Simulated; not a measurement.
## Run report: ZrF, single-point calculation

The run: single-point calculation of ZrF (P6₃mc, 4 atoms in the cell). Method and program: DFT, PBE, plane waves, PAW, no spin polarisation.

The structure was made by swapping elements on the sites of another compound; it need not be a known phase. Figures and captions count atoms from 1; the log counts them from 0 in places.

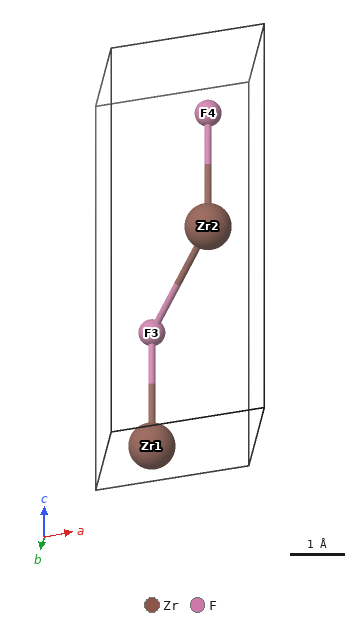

The structure (ball-and-stick view of the cell of the calculation, seen at an oblique angle; atoms are numbered from 1 in the order of the input). Near neighbours in the crystal (not all of them lie inside the picture): Zr has 4 F at 2.25 to 2.39 Å and 6 Zr at 3.14 Å; F has 4 Zr at 2.25 to 2.39 Å.

Input file
```yaml
crystal:
  lattice:
    - [3.1419820017, 0.0, 0.0]
    - [-1.5709910008, 2.7210362317, 0.0]
    - [0.0, 0.0, 7.6252390785]
  atoms:
    - { symbol: Zr, position: [0.3333333333, 0.6666666667, 0.0434986545] }
    - { symbol: Zr, position: [0.6666666667, 0.3333333333, 0.5434986545] }
    - { symbol: F, position: [0.3333333333, 0.6666666667, 0.3386013455] }
    - { symbol: F, position: [0.6666666667, 0.3333333333, 0.8386013455] }
basis:
  ecutwfc: "500 eV"
kpoints:
  mp_grid: { grid: [18, 18, 6] }
hamiltonian:
  xc: pbe
scf:
  occupations: { method: gaussian, width: 0.1 }
output:
  forces: true
  eigenvalues: true
  stress: true
```

Hardware: 1 thread of Arm Neoverse V2, 112 GiB of memory available, shared host.

Run as:
```bash
dft run input.yaml --threads 1 --pin off --max-ram 2560MiB --backend cpu --events-out ev --progress --plain --runs-dir out
```

The program's output
```
Engine: dft, aarch64-unknown-linux-gnu
Pseudopotentials: kind: paw
Pseudopotential: Zr, paw, valence charge 12, recommended cutoff 420 eV (normal), Zr.paw
Pseudopotential: F, paw, valence charge 7, recommended cutoff 420 eV (normal), F.paw
Functional definition: PBE
  parameter kappa = 0.804
  parameter beta = 0.06672455060314922
  exchange = pbe_x(kappa = kappa, mu = beta*pi^2/3)
  correlation = pbe_c(beta = beta)
Crystal: 4 atoms, lattice volume = 65.192 Å³
Basis set: ecut = 500 eV, 1647 PW (Γ), exchange–correlation on 48×48×120 points (8 copies of the dense FFT grid, shifted against one another)
Bands: 23, of which v1, the nominal top of the filled ones, is band 19 counted from 1 (18 counted from 0)
Symmetry: 12 space group operations
Space group: P63mc (ITA 186), of the structure as read, at distance tolerance 4.0e-5 Å
k-points: 148 of 1944 (time reversal used)
Non-local potential: Zr, projectors of the file, l = 0: 3, l = 1: 2, l = 2: 2, l = 3: 2
Non-local potential: F, projectors of the file, l = 0: 2, l = 1: 2, l = 2: 1
PAW form: soft (Blöchl's): semilocal exchange-correlation on the pseudo side does not see the compensation charge
PAW one-centre angular grid: Zr, 590 points (default); XC on 64 Gauss nodes
PAW one-centre angular grid: F, 110 points (default); XC on 64 Gauss nodes
Initial density: superposition of atomic densities (neutral atoms: chi_scale 0, normalization atom), corrected by the library's trained network
Initial wavefunctions: pseudopotential atomic-orbital guess
Functional: x = pbe(κ = 0.804, μ = 0.2195149727645171), c = pbe(β = 0.06672455060314922)
SCF iter   1: F=—  HF=-9985.671281 eV  |F-HF|=—  |Δ(HF+E_count)|=         —  Δρ=7.53e-3  dr2=3.48e-2  ethr=1.77e-3  ⟨swp⟩=4.8  Hψ=13846  notcnv=0
preconditioner: auto → Kerker (q_TF=auto, 2.494 Å⁻¹)  [metal: Δε(μ)=0.003 eV  Ē_g=7.208 eV  σ=0.100 eV  W_gap=0.02  n_scr=24 (ndim 8)  ℏωp=19.5 eV  f_vac=0.000  D(μ)=6.91/eV (n_scr^D=94)]
SCF iter   2: F=—  HF=-9985.668668 eV  |F-HF|=—  |Δ(HF+E_count)|=   2.61e-3  Δρ=4.38e-3  dr2=1.45e-2  ethr=9.15e-5  ⟨swp⟩=1.0  Hψ=4591  notcnv=0
SCF iter   3: F=—  HF=-9985.667753 eV  |F-HF|=—  |Δ(HF+E_count)|=   9.16e-4  Δρ=9.61e-4  dr2=9.38e-4  ethr=3.80e-5  ⟨swp⟩=3.0  Hψ=6288  notcnv=0
SCF iter   4: F=—  HF=-9985.667706 eV  |F-HF|=—  |Δ(HF+E_count)|=   4.70e-5  Δρ=2.65e-4  dr2=6.78e-5  ethr=2.47e-6  ⟨swp⟩=2.9  Hψ=4912  notcnv=0
SCF iter   5: F=—  HF=-9985.667620 eV  |F-HF|=—  |Δ(HF+E_count)|=   8.59e-5  Δρ=1.62e-4  dr2=1.08e-5  ethr=1.78e-7  ⟨swp⟩=2.0  Hψ=4755  notcnv=0  defer=4
SCF iter   6: F=—  HF=-9985.667621 eV  |F-HF|=—  |Δ(HF+E_count)|=   8.23e-7  Δρ=5.63e-5  dr2=1.40e-6  ethr=2.85e-8  ⟨swp⟩=2.0  Hψ=5058  notcnv=0  defer=5
SCF iter   7: F=-9985.667621 eV  HF=-9985.667621 eV  |F-HF|=4.20e-8  |Δ(HF+E_count)|=   2.24e-7  Δρ=9.00e-6  dr2=4.52e-8  ethr=2.63e-10  ⟨swp⟩=3.4  Hψ=14566  notcnv=0
SCF 1 converged in 7 iterations: F = -9985.667621 eV  dr2 = 4.52e-8
  greatest PAW one-centre occupation: 0.996 electrons in one spin orbital (limit 2), on the Zr atom at site 1 (counted from 0), in its partial waves of l = 0
```

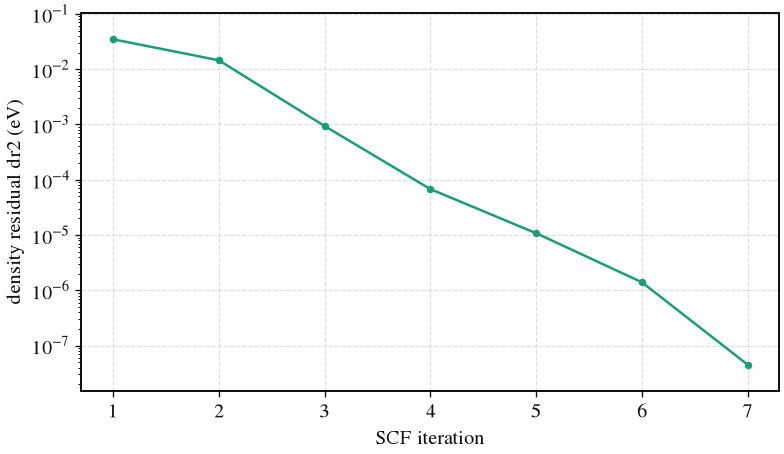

Convergence of the self-consistent field: density residual dr2 against the SCF iteration. The residual falls at every step.

```
SCF converged after 7 iterations
Free energy (F): -9985.667621 eV
Harris-Foulkes:  -9985.667621 eV  (|F-HF|=4.20e-8)
Internal energy: -9985.632574 eV  (E = F + TS)
E sigma→0 (E₀):  -9985.650097 eV
Entropy (-TS):   -0.035047 eV (-8.762 meV/atom)
Fermi energy:    12.477667 eV
--- Per-component energies (eV) ---
  E_band       = -266.991790
  E_kinetic    = 1078.687752
  E_local      = -2443.667994  (includes V_loc(G=0)·N_el)
  E_nonlocal   = 308.793318
  E_hartree    = 833.648035
  E_xc         = -481.940566
  E_vxc        = -585.183361  (∫ρ·V_xc dr)
  E_paw        = -6309.252743  (= ΣΔE_a)
  E_vpaw       = -292.919579  (= ΣTr[D̂ρ^β])
  E_aug_tail   = 0.002003  (compensation charges beyond the density's cutoff)
  E_ewald      = -2971.902379
  E_smearing   = -0.035047  (= −TS)
  E_closure    = -0.000000  (closes the sum)
  Σ components = -9985.667621   (vs F -9985.667621, Δ=0.00e0)
--- Forces (eV/Å), atoms counted from 1 ---
  atom   1  Zr    -0.00000000    -0.00000000    -0.00241321
  atom   2  Zr     0.00000000     0.00000000    -0.00241321
  atom   3  F      0.00000000     0.00000000     0.00274858
  atom   4  F     -0.00000000    -0.00000000     0.00274858
  max |Σ_I F_I| component: 6.71e-4 eV/Å
--- Stress (GPa, compression-positive) ---
        0.000146       0.000000       0.000000
        0.000000       0.000146       0.000000
        0.000000       0.000000      -0.006672
  P = ⅓ Tr σ = -0.0021 GPa (-0.021 kbar)
--- Band table (eV; the first three rows and the last of 148) ---
  k-point 0: bands = ["-37.1609", "-37.1535", "-16.3924", "-15.5218", "-14.6028", "-14.6028", "-14.5961", "-14.5961", "-14.1204", "-13.0261", "3.3922", "3.8601", "4.8872", "4.8872", "5.0495", "5.0495", "9.1387", "9.6478", "13.2968", "13.2968", "13.4505", "13.4505", "13.5274"]
  k-point 1: bands = ["-37.1604", "-37.1540", "-16.3518", "-15.6167", "-14.6024", "-14.6024", "-14.5966", "-14.5966", "-14.0109", "-13.0820", "3.4191", "3.8234", "4.8977", "4.8977", "5.0382", "5.0382", "9.2049", "9.6496", "13.3089", "13.3089", "13.4428", "13.4428", "13.5004"]
  k-point 2: bands = ["-37.1590", "-37.1553", "-16.2337", "-15.8266", "-14.6011", "-14.6011", "-14.5978", "-14.5978", "-13.7607", "-13.2418", "3.4955", "3.7277", "4.9268", "4.9268", "5.0079", "5.0079", "9.3664", "9.6281", "13.3410", "13.3410", "13.4192", "13.4192", "13.4700"]
  k-point 147: bands = ["-37.0240", "-37.0240", "-15.7637", "-15.7637", "-15.2915", "-15.2915", "-15.2053", "-15.2053", "-13.4234", "-13.4234", "3.8600", "3.8600", "3.9995", "3.9995", "4.3323", "4.3323", "12.2819", "12.2819", "12.3919", "12.3919", "13.5429", "13.5429", "14.6565"]
```

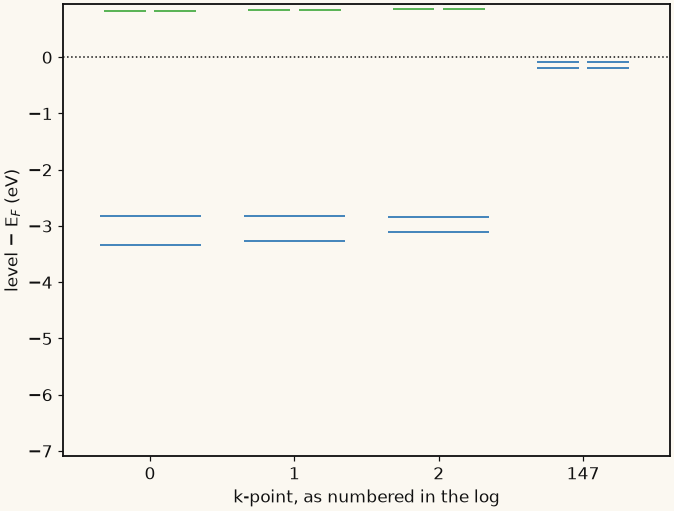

Kohn–Sham levels near the Fermi level (dotted) at the few k-points that the log prints; levels within 0.02 eV of each other stand side by side. The system is metallic on the full mesh.

Key numbers

- outcome: converged
- space group (tolerance 0.01 Å): P6₃mc (186)
- electrons treated: 38
- free energy: −9985.6676 eV
- Fermi energy: 12.478 eV
- gap on the k-point mesh: none (metallic)
- pressure: 0.00 GPa
- largest force (length of the vector): 0.003 eV/Å
- wall time: 20 s
- peak memory: 0.47 GiB

Remarks

Settings chosen away from the usual ones: basis.ecutwfc set to 500 eV (from 420).
